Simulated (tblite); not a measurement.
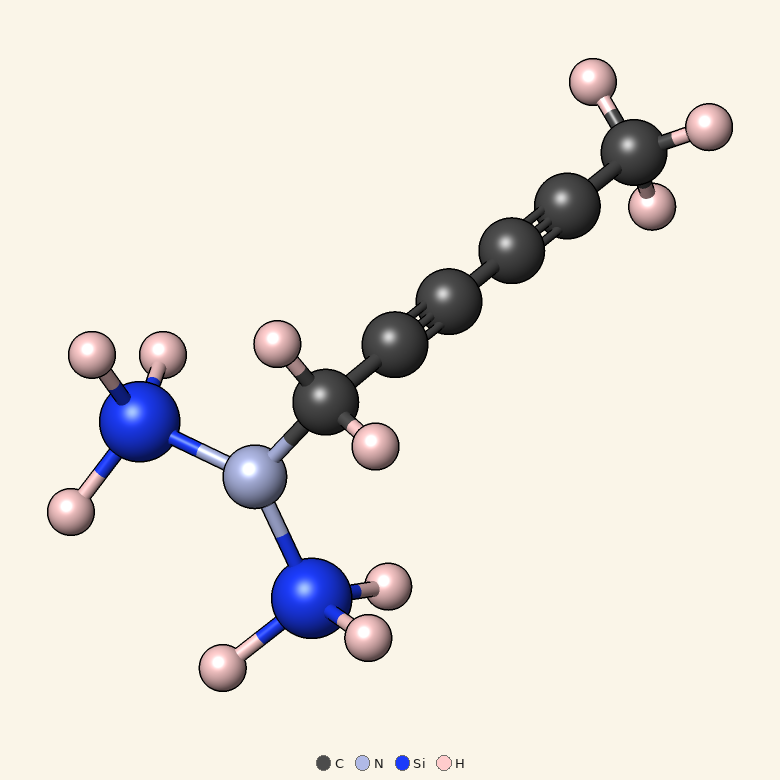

The picture comes from a calculation with tblite.

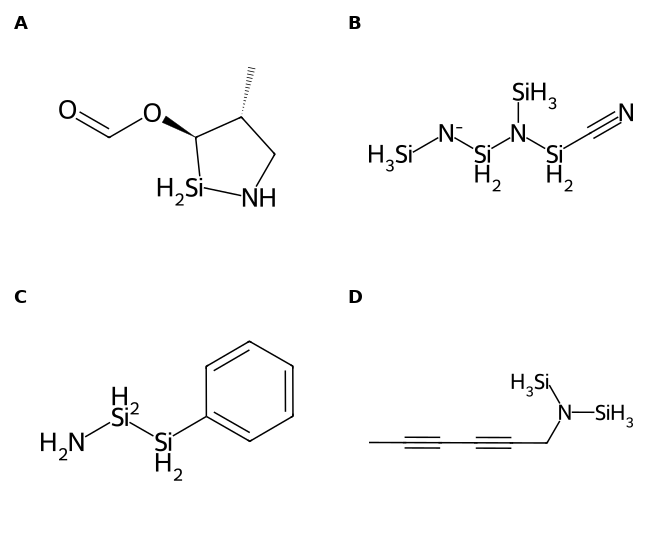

Question: Which structural formula matches the 3D model?

Answer: D, `CC#CC#CCN([SiH3])[SiH3]`.

Run times: 4 timed runs behind this (inputs of 18 to 20 atoms) took 0.71 to 1 s of wall time each, on one thread of Arm Neoverse V1 or Arm Neoverse V2. The hosts were shared, so the times are rough.
